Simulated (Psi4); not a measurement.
Single-point calculation, with input and output: MoH₄

MoH₄, multiplicity 3, SMILES [H][Mo]([H])([H])[H], computed with PBE/STO-3G, UKS (Psi4 1.11).

The geometry comes from this level: GFN2-xTB.

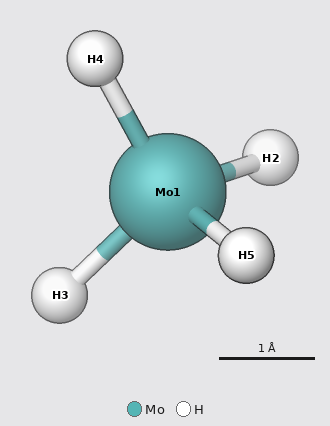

Fig. 1: The input geometry (ball-and-stick view, seen at a tilt; atoms are numbered from 1 in the order of the input). Sticks mark near contacts.

## Input (job.json)
```
{
  "schema_name": "qcschema_input",
  "schema_version": 1,
  "molecule": {
    "schema_name": "qcschema_molecule",
    "schema_version": 2,
    "symbols": ["Mo", "H", "H", "H", "H"],
    "geometry": [0.00181414, -0.0006614, -0.00017008, 0.01746107, -0.0317663, 3.16051025, 2.97556276, 0.02086258, -1.07300539, -1.50382515, 2.58627917, -1.01667266, -1.49101281, -2.57471405, -1.07068103],
    "molecular_charge": 0,
    "molecular_multiplicity": 3,
    "fix_symmetry": "c1",
    "fix_com": true,
    "fix_orientation": true
  },
  "driver": "energy",
  "model": {
    "method": "pbe",
    "basis": "STO-3G"
  },
  "keywords": {
    "reference": "uks",
    "puream": true,
    "e_convergence": 1e-09,
    "d_convergence": 1e-08,
    "scf_type": "pk",
    "dft_radial_points": 99,
    "dft_spherical_points": 590,
    "maxiter": 200,
    "scf_properties": ["MULLIKEN_CHARGES", "LOWDIN_CHARGES", "QUADRUPOLE"]
  }
}
```

Machine: 1 thread of Intel Xeon (Granite Rapids), 64 GiB of memory available, shared host.

Command:
```bash
psi4 --qcschema job.json -n 1 --memory 1600MB
```

## Output
```
Psi4 1.11 release

   => Loading Basis Set <=

    Name: STO-3G
    Role: ORBITAL
    Keyword: BASIS

         ---------------------------------------------------------
                                   SCF
                              UKS Reference
                        1 Threads,   1525 MiB Core
         ---------------------------------------------------------

  ==> Geometry <==

    Molecular point group: c1
    Full point group: C1

    Geometry (in Bohr), charge = 0, multiplicity = 3:

       Center              X                  Y                   Z               Mass
    ------------   -----------------  -----------------  -----------------  -----------------
         MO           0.001814140000    -0.000661400000    -0.000170080000    97.905404820000
         H            0.017461070000    -0.031766300000     3.160510250000     1.007825032230
         H            2.975562760000     0.020862580000    -1.073005390000     1.007825032230
         H           -1.503825150000     2.586279170000    -1.016672660000     1.007825032230
         H           -1.491012810000    -2.574714050000    -1.070681030000     1.007825032230

  Running in c1 symmetry.

  Rotational constants: A =      2.24295  B =      2.24098  C =      2.23951 [cm^-1]
  Rotational constants: A =  67241.88586  B =  67182.88596  C =  67138.93084 [MHz]
  Nuclear repulsion =   54.302762736687313

  Charge       = 0
  Multiplicity = 3
  Electrons    = 46
  Nalpha       = 24
  Nbeta        = 22

  ==> Algorithm <==

  SCF Algorithm Type is PK.
  DIIS enabled.
  MOM disabled.
  Fractional occupation disabled.
  Guess Type is SAD.
  Energy threshold   = 1.00e-09
  Density threshold  = 1.00e-08
  Integral threshold = 1.00e-12

  ==> Primary Basis <==

  Basis Set: STO-3G
    Blend: STO-3G
    Number of shells: 15
    Number of basis functions: 31
    Number of Cartesian functions: 33
    Spherical Harmonics?: true
    Max angular momentum: 2

  ==> DFT Potential <==

   => LibXC <=

    Version 7.1.2

   => Composite Functional: PBE <=

    PBE GGA Exchange-Correlation Functional

    Deriv               =              1
    GGA                 =           TRUE
    Meta                =          FALSE

    Exchange Hybrid     =          FALSE
    MP2 Hybrid          =          FALSE

   => Exchange Functionals <=

    1.0000     XC_GGA_X_PBE

   => Correlation Functionals <=

    1.0000     XC_GGA_C_PBE

   => LibXC Density Thresholds  <==

    XC_GGA_C_PBE:  1.00E-12
    XC_GGA_X_PBE:  1.00E-15

   => Molecular Quadrature <=

    Radial Scheme          =       TREUTLER
    Pruning Scheme         =           NONE
    Nuclear Scheme         =       TREUTLER

    Blocking Scheme        =         OCTREE
    BS radius alpha        =              1
    Pruning alpha          =              1
    Radial Points          =             99
    Spherical Points       =            590
    Total Points           =         275715
    Total Blocks           =           2060
    Max Points             =            256
    Max Functions          =             31
    Weights Tolerance      =       1.00E-15

  ==> Integral Setup <==

  Using in-core PK algorithm.
   Calculation information:
      Number of atoms:                   5
      Number of AO shells:              15
      Number of primitives:             45
      Number of atomic orbitals:        33
      Number of basis functions:        31

      Integral cutoff                 1.00e-12
      Number of threads:                 1

  Performing in-core PK
  Using 246512 doubles for integral storage.
  We computed 7260 shell quartets total.
  Whereas there are 7260 unique shell quartets.

  ==> DiskJK: Disk-Based J/K Matrices <==

    J tasked:                  Yes
    K tasked:                   No
    wK tasked:                  No
    Memory [MiB]:              979
    Schwarz Cutoff:          1E-12

  Cached 100.0% of DFT collocation blocks in 0.161 [GiB].

  Minimum eigenvalue in the overlap matrix is 2.4783236911E-01.
  Reciprocal condition number of the overlap matrix is 1.2129673073E-01.
    Using symmetric orthogonalization.

  ==> Pre-Iterations <==

  SCF Guess: Superposition of Atomic Densities via on-the-fly atomic UHF (no occupation information).

   -------------------------
    Irrep   Nso     Nmo
   -------------------------
     A         31      31
   -------------------------
    Total      31      31
   -------------------------

  ==> Iterations <==

                        Total Energy        Delta E     RMS |[F,P]|

   @UKS iter SAD: -3938.41649786806283   -3.93842e+03   0.00000e+00
   @UKS iter   1: -3939.46870147768004   -1.05220e+00   6.26535e-03 ADIIS/DIIS
   @UKS iter   2: -3939.42578922702296    4.29123e-02   9.38284e-03 ADIIS/DIIS
   @UKS iter   3: -3939.49154319182071   -6.57540e-02   1.04423e-03 ADIIS/DIIS
   @UKS iter   4: -3939.49250686467576   -9.63673e-04   1.04811e-04 ADIIS/DIIS
   @UKS iter   5: -3939.49254503526663   -3.81706e-05   1.74309e-05 DIIS
   @UKS iter   6: -3939.49254587303631   -8.37770e-07   8.97405e-06 DIIS
   @UKS iter   7: -3939.49254595264210   -7.96058e-08   5.17633e-07 DIIS
   @UKS iter   8: -3939.49254595285674   -2.14641e-10   3.84013e-08 DIIS
   @UKS iter   9: -3939.49254595286266   -5.91172e-12   5.37424e-09 DIIS
  Energy and wave function converged.

  ==> Post-Iterations <==

   Electrons on quadrature grid:
      Nalpha   =   24.0000000279 ; deviation = 2.793e-08
      Nbeta    =   22.0000000321 ; deviation = 3.213e-08
      Ntotal   =   46.0000000601 ; deviation = 6.006e-08

   @Spin Contamination Metric:   2.252800426E-02
   @S^2 Expected:                2.000000000E+00
   @S^2 Observed:                2.022528004E+00
   @S   Expected:                1.000000000E+00
   @S   Observed:                1.000000000E+00

    Orbital Energies [Eh]
    ---------------------

    Alpha Occupied:

       1A   -702.680285     2A    -96.303404     3A    -90.497148
       4A    -90.497144     5A    -90.497140     6A    -15.957064
       7A    -13.549525     8A    -13.549510     9A    -13.549497
      10A     -7.683128    11A     -7.683117    12A     -7.683112
      13A     -7.681934    14A     -7.681931    15A     -2.149673
      16A     -1.395908    17A     -1.395904    18A     -1.395896
      19A     -0.223813    20A     -0.203440    21A     -0.203382
      22A     -0.203315    23A     -0.073836    24A     -0.073825

    Alpha Virtual:

      25A      0.020926    26A      0.021047    27A      0.021143
      28A      0.369492    29A      0.456977    30A      0.457069
      31A      0.457590

    Beta Occupied:

       1A   -702.680348     2A    -96.299149     3A    -90.493883
       4A    -90.493875     5A    -90.493868     6A    -15.953281
       7A    -13.545291     8A    -13.545271     9A    -13.545254
      10A     -7.679559    11A     -7.679549    12A     -7.679546
      13A     -7.672819    14A     -7.672815    15A     -2.096684
      16A     -1.341967    17A     -1.341900    18A     -1.341853
      19A     -0.218915    20A     -0.194002    21A     -0.193948
      22A     -0.193888

    Beta Virtual:

      23A      0.025925    24A      0.025931    25A      0.052241
      26A      0.052355    27A      0.052444    28A      0.381796
      29A      0.477416    30A      0.477507    31A      0.478003

    Final Occupation by Irrep:
              A
    DOCC [    22 ]
    SOCC [     2 ]
    NA   [    24 ]
    NB   [    22 ]

  @UKS Final Energy: -3939.49254595286266

   => Energetics <=

    Nuclear Repulsion Energy =             54.3027627366873133
    One-Electron Energy =               -5556.9946067415439757
    Two-Electron Energy =                1685.8026199009782431
    DFT Exchange-Correlation Energy =    -122.6033218489842511
    Empirical Dispersion Energy =           0.0000000000000000
    VV10 Nonlocal Energy =                  0.0000000000000000
    Total Energy =                      -3939.4925459528626561

  UHF NO Occupations:
  HONO-2 :   22  A 1.9964543
  HONO-1 :   23  A 1.0000000
  HONO-0 :   24  A 1.0000000
  LUNO+0 :   25  A 0.0035457
  LUNO+1 :   26  A 0.0035383
  LUNO+2 :   27  A 0.0035309
  LUNO+3 :   28  A 0.0006461

Computation Completed

Properties will be evaluated at   0.000000,   0.000000,   0.000000 [a0]

Properties computed using the SCF density matrix

 Multipole Moments:

 ------------------------------------------------------------------------------------
     Multipole            Electronic (a.u.)      Nuclear  (a.u.)        Total (a.u.)
 ------------------------------------------------------------------------------------

 L = 1.  Multiply by 2.5417464519 to convert [e a0] to [Debye]
 Dipole X            :         -0.0719704            0.0743797            0.0024093
 Dipole Y            :          0.0263554           -0.0271174           -0.0007620
 Dipole Z            :          0.0068530           -0.0069922           -0.0001392
 Magnitude           :                                                    0.0025308

 L = 2.  Multiply by 1.3450342976 to convert [e a0^2] to [Debye ang]
 Quadrupole XX       :        -32.5813653           13.3390261          -19.2423391
 Quadrupole XY       :         -0.0135525            0.0110928           -0.0024597
 Quadrupole XZ       :          0.0153491           -0.0123249            0.0030242
 Quadrupole YY       :        -32.5565511           13.3194551          -19.2370960
 Quadrupole YZ       :         -0.0055211            0.0045195           -0.0010015
 Quadrupole ZZ       :        -32.5580522           13.3201480          -19.2379042
 Traceless XX        :         -0.0160424            0.0128164           -0.0032260
 Traceless YY        :          0.0087717           -0.0067546            0.0020171
 Traceless ZZ        :          0.0072707           -0.0060618            0.0012089

 ------------------------------------------------------------------------------------
  Mulliken Charges: (a.u.)
   Center  Symbol    Alpha    Beta     Spin     Total
       1    MO    21.85284 19.58063  2.27221  0.56654
       2     H     0.53678  0.60482 -0.06804 -0.14159
       3     H     0.53686  0.60489 -0.06803 -0.14175
       4     H     0.53673  0.60479 -0.06806 -0.14153
       5     H     0.53679  0.60488 -0.06808 -0.14167

   Total alpha = 24.00000, Total beta = 22.00000, Total charge = -0.00000

  Lowdin Charges: (a.u.)
   Center  Symbol    Alpha    Beta     Spin     Total
       1    MO    21.92382 19.69654  2.22728  0.37964
       2     H     0.51902  0.57582 -0.05680 -0.09484
       3     H     0.51910  0.57590 -0.05680 -0.09500
       4     H     0.51899  0.57581 -0.05682 -0.09481
       5     H     0.51907  0.57593 -0.05686 -0.09500

  Total alpha = 24.00000, Total beta = 22.00000, Total charge = -0.00000

	total time  =          4 seconds =       0.07 minutes

    Psi4 run time: 0:00:04.33
```

## File result.json
```
{
 "driver": "energy",
 "model": {
  "method": "pbe",
  "basis": "STO-3G"
 },
 "success": true,
 "return_result": -3939.4925459528627,
 "properties": {
  "calcinfo_nbasis": 31,
  "calcinfo_nmo": 31,
  "calcinfo_nalpha": 24,
  "calcinfo_nbeta": 22,
  "calcinfo_natom": 5,
  "nuclear_repulsion_energy": 54.30276273668731,
  "return_energy": -3939.4925459528627,
  "scf_one_electron_energy": -5556.994606741544,
  "scf_two_electron_energy": 1685.8026199009782,
  "scf_xc_energy": -122.60332184898425,
  "scf_dipole_moment": [0.002409319001242194, -0.0007620355309495008, -0.00013917562264179062],
  "scf_total_energy": -3939.4925459528627,
  "scf_iterations": 9
 }
}
```

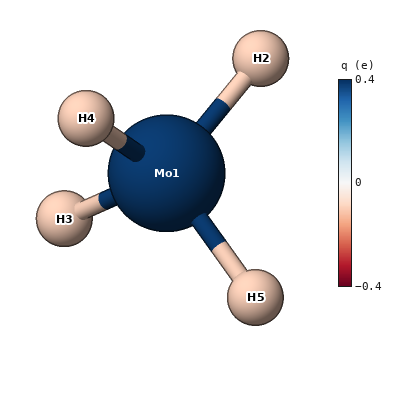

Fig. 2: Löwdin charges, as the colour of each atom (ball-and-stick view, seen at a tilt; atoms are numbered from 1 in the order of the input). By element: Mo +0.38 and H −0.10 to −0.09 e.

## Summary

```tsv
quantity	value
outcome	converged
total energy	−3939.492546 hartree
basis functions	31
⟨S²⟩	2.023
dipole moment	0.01 D
wall time	5.4 s
peak memory	0.39 GiB
```
